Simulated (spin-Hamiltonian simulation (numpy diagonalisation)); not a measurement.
# Angular dependence of the EPR lines of Fe³⁺

Each point is a computed resonance of Fe³⁺ at 34 GHz for one direction of the field in the zx plane; larger points absorb more strongly. Spin S = 5/2; g = 2.0045, 2.0037 and 2.0058 along x, y and z; D = 11500 MHz. Nuclei are left out.

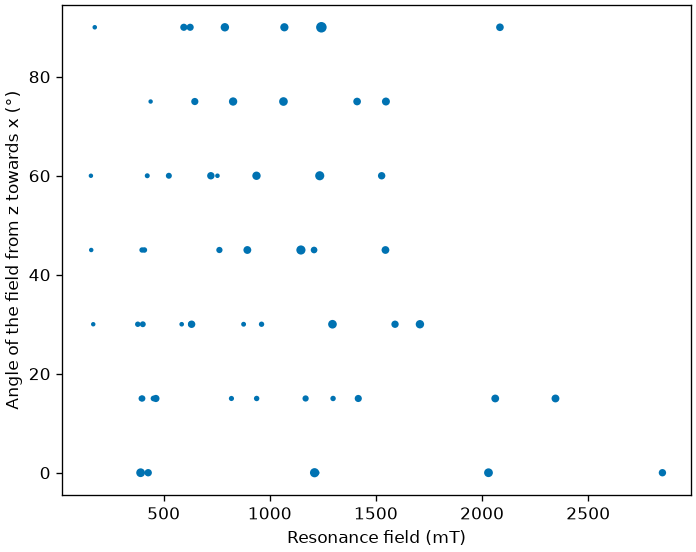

A spin of 5/2 has five allowed transitions in a strong field; where the zero-field splitting mixes the levels, further weak ones appear. With the field along z the lines run from 391.8 to 2849.6 mT.
